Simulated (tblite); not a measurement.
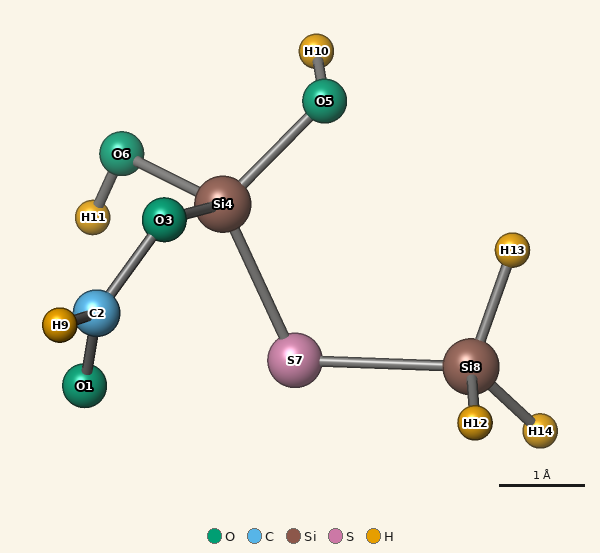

The starting structure (ball-and-stick view, seen at a tilt; atoms are numbered from 1 in the order of the input).

Geometry relaxation of CH6O4SSi2 (part 1 of 2)

The run: geometry relaxation of CH6O4SSi2. Method and program: GFN2-xTB geometry optimisation, gas phase (tblite 0.8.0).

It belongs to a series of runs on one base structure; here: H on Si replaced by SSiH3.

## The input
```
{"job": {"kind": "relax", "xc": "GFN2-xTB", "basis": "xTB"}, "charge": 0, "multiplicity": 1}
O     -2.095900    -1.449400    -0.453900
C     -2.358000    -1.188500     0.764200
O     -1.659900    -0.109100     1.306900
Si    -0.552600     0.836500     0.318000
O      0.369100     1.763200     1.428200
O     -1.431000     1.944100    -0.665200
S      0.709600    -0.427900    -0.865300
Si     2.493800    -0.877900     0.274000
H     -3.043300    -1.791700     1.352200
H      0.438300     2.679800     1.029100
H     -1.488700     1.583500    -1.585300
H      2.231100    -2.119600     1.042400
H      2.737900     0.239100     1.185000
H      3.648900    -1.082600    -0.592400
```

The first line tells a small driver script what to run in tblite; the rest is the geometry in Å.

Machine: 1 CPU thread, shared host.

Launched with:
```bash
OMP_NUM_THREADS=1 python <driver script> task.json out
```

## The program's output
```
step      E/eV     max force
  0    -770.62438    6.083
  1    -771.06921    5.961
  2    -771.35736    1.452
  3    -771.45882    1.094
  4    -771.56245    0.980
  5    -771.59900    0.534
  6    -771.63120    0.597
  7    -771.65655    0.741
  8    -771.68846    0.626
  9    -771.70920    0.473
 10    -771.72351    0.397
 11    -771.73487    0.333
 12    -771.74734    0.323
 13    -771.75723    0.320
 14    -771.76496    0.245
 15    -771.77320    0.288
 16    -771.78194    0.283
 17    -771.78849    0.218
 18    -771.79235    0.175
 19    -771.79489    0.129
 20    -771.79744    0.170
 21    -771.80072    0.182
 22    -771.80454    0.183
 23    -771.80851    0.196
 24    -771.81235    0.162
 25    -771.81588    0.149
 26    -771.81918    0.190
 27    -771.82276    0.198
 28    -771.82602    0.216
 29    -771.82919    0.151
 30    -771.83146    0.144
 31    -771.83307    0.142
 32    -771.83527    0.136
 33    -771.83911    0.211
 34    -771.84452    0.231
 35    -771.85051    0.182
 36    -771.84816    0.927
 37    -771.85669    0.181
 38    -771.85835    0.116
 39    -771.86226    0.361
 40    -771.86530    0.396
 41    -771.87060    0.239
 42    -771.87411    0.233
 43    -771.87784    0.119
 44    -771.87891    0.393
 45    -771.88192    0.171
 46    -771.88378    0.152
 47    -771.88716    0.135
 48    -771.88920    0.133
 49    -771.89111    0.140
 50    -771.89246    0.101
 51    -771.89400    0.117
 52    -771.89698    0.178
 53    -771.90168    0.269
 54    -771.90600    0.301
 55    -771.90822    0.401
 56    -771.91029    0.212
 57    -771.91155    0.114
 58    -771.91240    0.079
 59    -771.91340    0.136
 60    -771.91448    0.126
 61    -771.91535    0.094
 62    -771.91600    0.127
 63    -771.91688    0.139
 64    -771.91784    0.142
 65    -771.91861    0.088
 66    -771.91909    0.076
 67    -771.91949    0.083
 68    -771.91985    0.062
 69    -771.92030    0.040
 70    -771.92060    0.043
 71    -771.92110    0.055
 72    -771.92155    0.062
 73    -771.92204    0.054
 74    -771.92244    0.045
 75    -771.92276    0.038
 76    -771.92296    0.034
 77    -771.92313    0.033
 78    -771.92332    0.031
 79    -771.92359    0.044
 80    -771.92394    0.043
 81    -771.92431    0.038
 82    -771.92446    0.035
 83    -771.92459    0.030
 84    -771.92476    0.033
 85    -771.92508    0.037
 86    -771.92551    0.082
 87    -771.92594    0.081
 88    -771.92626    0.086
 89    -771.92650    0.037
 90    -771.92671    0.083
 91    -771.92700    0.038
 92    -771.92730    0.044
 93    -771.92750    0.032
 94    -771.92759    0.049
 95    -771.92762    0.014
 96    -771.92766    0.024
 97    -771.92769    0.024
 98    -771.92772    0.022
 99    -771.92775    0.017
100    -771.92780    0.018
101    -771.92783    0.023
102    -771.92785    0.014
103    -771.92787    0.011
104    -771.92788    0.012
105    -771.92790    0.019
106    -771.92792    0.029
107    -771.92797    0.034
108    -771.92804    0.033
109    -771.92812    0.020
110    -771.92819    0.021
111    -771.92823    0.021
112    -771.92828    0.030
113    -771.92838    0.041
114    -771.92857    0.041
115    -771.92878    0.032
116    -771.92892    0.022
117    -771.92898    0.013
118    -771.92899    0.011
119    -771.92901    0.010
```

## Trajectory as extended XYZ (Å, eV, eV/Å), 16 of the 120 frames kept, from step=0 to step=119
```
14
Properties=species:S:1:pos:R:3:forces:R:3 step=0 energy=-770.62438
O    -2.0959   -1.4494   -0.4539   -1.6840   0.5510   4.5940
C    -2.3580   -1.1885    0.7642    3.4460   1.5670  -4.7610
O    -1.6599   -0.1091    1.3069   -0.9070  -1.3280  -1.0470
Si   -0.5526    0.8365    0.3180   -0.6550   1.2620   0.9580
O     0.3691    1.7632    1.4282   -1.4070   0.3600  -2.4310
O    -1.4310    1.9441   -0.6652    1.3680  -2.3370   0.0620
S     0.7096   -0.4279   -0.8653    0.0880   0.2240  -0.0720
Si    2.4938   -0.8779    0.2740   -0.0050  -0.2170   0.7070
H    -3.0433   -1.7917    1.3522    0.2220   0.4650   0.3590
H     0.4383    2.6798    1.0291   -0.0410  -1.5020   0.9990
H    -1.4887    1.5835   -1.5853   -0.1530   0.6300   1.1710
H     2.2311   -2.1196    1.0424    0.0090   0.3280  -0.2420
H     2.7379    0.2391    1.1850   -0.0420  -0.0650  -0.1060
H     3.6489   -1.0826   -0.5924   -0.2400   0.0630  -0.1910
14
Properties=species:S:1:pos:R:3:forces:R:3 step=8 energy=-771.68846
O    -2.1782   -1.4717   -0.4696   -0.1330   0.0750   0.1230
C    -2.2667   -1.1205    0.6660   -0.1960  -0.1860   0.2600
O    -1.6319   -0.1171    1.2251    0.4650   0.1840  -0.2120
Si   -0.5481    0.7773    0.3199   -0.0230   0.6220  -0.0690
O     0.2409    1.7180    1.3783   -0.1200  -0.2800   0.0380
O    -1.3587    1.8037   -0.6424    0.1180  -0.1290   0.0220
S     0.7653   -0.3982   -0.8613    0.0580  -0.0570  -0.2900
Si    2.4838   -0.8737    0.3260    0.1010  -0.1150   0.1890
H    -2.9029   -1.6038    1.4311   -0.0500  -0.1020  -0.1440
H     0.4191    2.6148    1.1025   -0.0650  -0.0530   0.0800
H    -1.5399    1.5954   -1.5551   -0.0900  -0.0840  -0.0320
H     2.2127   -2.1173    1.0439   -0.0250   0.0720   0.0290
H     2.7399    0.2544    1.2025    0.0180   0.0320   0.0940
H     3.5641   -1.0618   -0.6289   -0.0570   0.0220  -0.0880
14
Properties=species:S:1:pos:R:3:forces:R:3 step=16 energy=-771.78194
O    -2.3046   -1.4600   -0.4538    0.0490   0.1170  -0.1280
C    -2.2474   -1.1047    0.6828   -0.2280  -0.1400   0.0930
O    -1.4932   -0.1508    1.1689    0.0240  -0.0280  -0.1510
Si   -0.4978    0.7993    0.2296   -0.1320   0.2040   0.1450
O     0.1950    1.6610    1.4019    0.0830  -0.0090  -0.0200
O    -1.3277    1.8189   -0.7157    0.0770  -0.1660  -0.0050
S     0.8425   -0.3580   -0.9320    0.0190   0.0170  -0.1890
Si    2.4825   -0.8667    0.3552    0.0500  -0.0640   0.0380
H    -2.8664   -1.5568    1.4753    0.0330  -0.0170   0.1440
H     0.3958    2.5756    1.2273    0.0080   0.0510   0.0320
H    -1.6203    1.5377   -1.5805   -0.0480  -0.0030   0.0060
H     2.1843   -2.0973    1.0872   -0.0260   0.0910  -0.0330
H     2.7484    0.2493    1.2511    0.0050  -0.0120   0.0030
H     3.5081   -1.0479   -0.6594    0.0850  -0.0390   0.0660
14
Properties=species:S:1:pos:R:3:forces:R:3 step=24 energy=-771.81235
O    -2.4317   -1.4226   -0.4574    0.0020   0.0830   0.0210
C    -2.2718   -1.1061    0.6818   -0.0580  -0.0430  -0.0050
O    -1.4546   -0.1794    1.1229    0.0330  -0.0380   0.0250
Si   -0.4691    0.8073    0.2132   -0.1300   0.0700  -0.0090
O     0.2324    1.6468    1.3977   -0.0320  -0.0380  -0.0850
O    -1.3120    1.7861   -0.7562   -0.0440   0.0870   0.0640
S     0.8938   -0.2817   -0.9923    0.1350  -0.0770  -0.0450
Si    2.4825   -0.8532    0.3376    0.0930  -0.0530   0.0900
H    -2.8194   -1.5691    1.5249    0.0650   0.0190  -0.0200
H     0.3837    2.5832    1.3047   -0.0360  -0.0090  -0.0440
H    -1.6837    1.4866   -1.5848    0.0490  -0.0500   0.0850
H     2.1300   -2.0543    1.0926   -0.0600   0.0310  -0.0810
H     2.7556    0.2370    1.2642    0.0070   0.0310  -0.0450
H     3.5636   -1.0811   -0.6110   -0.0230  -0.0120   0.0500
14
Properties=species:S:1:pos:R:3:forces:R:3 step=32 energy=-771.83527
O    -2.5726   -1.3358   -0.4533   -0.0100   0.0550   0.0840
C    -2.2841   -1.0967    0.6803   -0.0110  -0.0330  -0.0500
O    -1.3929   -0.2238    1.0817    0.0680  -0.0530   0.0710
Si   -0.4474    0.8012    0.1716   -0.0650   0.0470   0.0970
O     0.2563    1.6250    1.3614    0.0440   0.0190   0.0410
O    -1.3328    1.7841   -0.7541    0.0190  -0.0730   0.0100
S     0.9757   -0.2174   -1.0294    0.0800  -0.0700  -0.0850
Si    2.5061   -0.8430    0.3525    0.0000  -0.0290   0.0330
H    -2.7480   -1.5934    1.5559    0.0340   0.0170  -0.1100
H     0.3360    2.5734    1.3314   -0.0460   0.0300  -0.0600
H    -1.7269    1.4222   -1.5456   -0.0570   0.0580  -0.0390
H     2.0275   -2.0278    1.0635    0.0220   0.0640  -0.0280
H     2.7786    0.2625    1.2622    0.0170  -0.0420  -0.0180
H     3.6238   -1.1311   -0.5401   -0.0950   0.0100   0.0560
14
Properties=species:S:1:pos:R:3:forces:R:3 step=40 energy=-771.86530
O    -2.7269   -1.1309   -0.4254    0.1530   0.0690   0.3590
C    -2.2667   -1.0827    0.6795   -0.0210   0.0550  -0.2680
O    -1.2400   -0.3521    1.0557   -0.1330  -0.1010  -0.0700
Si   -0.3992    0.7658    0.1409   -0.0640   0.0270   0.0660
O     0.2969    1.6313    1.3090    0.0060   0.0370  -0.0050
O    -1.3524    1.7290   -0.7341   -0.0660  -0.0510  -0.0560
S     1.0735   -0.1516   -1.0803    0.0370  -0.0360  -0.0770
Si    2.5015   -0.8275    0.3843   -0.0050  -0.0170  -0.0460
H    -2.6685   -1.6580    1.5371    0.0880   0.0500  -0.1080
H     0.2231    2.5817    1.2990   -0.0240   0.0120  -0.0020
H    -1.8179    1.3973   -1.5026    0.0460  -0.0080   0.1090
H     1.9019   -1.9814    1.0396    0.0150   0.0110   0.1040
H     2.8315    0.2787    1.2683   -0.0390  -0.0220   0.0610
H     3.6428   -1.2000   -0.4332    0.0080  -0.0260  -0.0670
14
Properties=species:S:1:pos:R:3:forces:R:3 step=48 energy=-771.88920
O    -2.7933   -0.9462   -0.3886    0.0350   0.0200   0.0620
C    -2.2289   -1.0552    0.6587   -0.0230   0.0060  -0.0570
O    -1.1267   -0.4360    1.0063   -0.0570   0.0130   0.0010
Si   -0.3646    0.7571    0.1172    0.0160   0.0400   0.0180
O     0.3129    1.6571    1.2708    0.0010   0.0300  -0.0160
O    -1.3856    1.6931   -0.7083   -0.0060  -0.0580  -0.0850
S     1.1233   -0.1174   -1.1165    0.0990  -0.0550   0.0700
Si    2.4995   -0.8377    0.3926   -0.0390   0.0260  -0.0260
H    -2.5822   -1.7016    1.4814    0.0260  -0.0270  -0.0340
H     0.1241    2.5920    1.2778    0.0040   0.0320   0.0480
H    -1.8824    1.3339   -1.4436   -0.0100  -0.0080   0.0760
H     1.8455   -1.9296    1.1094    0.0420   0.0010  -0.0430
H     2.8266    0.2519    1.3054    0.0090  -0.0290  -0.0710
H     3.6311   -1.2619   -0.4248   -0.0970   0.0100   0.0570
14
Properties=species:S:1:pos:R:3:forces:R:3 step=56 energy=-771.91029
O    -2.8567   -0.7824   -0.3382    0.0340   0.0060   0.0760
C    -2.2012   -1.0220    0.6331    0.0320  -0.0100  -0.1620
O    -1.0686   -0.4486    0.9580   -0.0290   0.0360   0.0350
Si   -0.3280    0.7862    0.0947   -0.0050   0.0270  -0.0030
O     0.3413    1.7202    1.2251    0.0130  -0.0540  -0.0200
O    -1.3870    1.6527   -0.7539    0.1400   0.1210   0.0960
S     1.1824   -0.0846   -1.1115   -0.0350  -0.0270  -0.0060
Si    2.4869   -0.8521    0.4231    0.0300  -0.0010  -0.0150
H    -2.4756   -1.7863    1.3775   -0.0170  -0.0190   0.0510
H     0.0481    2.6213    1.3304   -0.0420   0.0300   0.0140
H    -1.9861    1.2038   -1.3446   -0.1630  -0.0940  -0.0980
H     1.8064   -1.9263    1.1424    0.0160   0.0480  -0.0180
H     2.8481    0.2580    1.2941    0.0220  -0.0560   0.0040
H     3.5892   -1.3403   -0.3922    0.0030  -0.0070   0.0450
```

The GFN2-xTB geometry optimisation behind this (14 atoms in its input) took 1.7 s of wall time on one thread of Arm Neoverse N1, with a peak memory of 0.18 GiB. The machine was shared, so the time is rough.
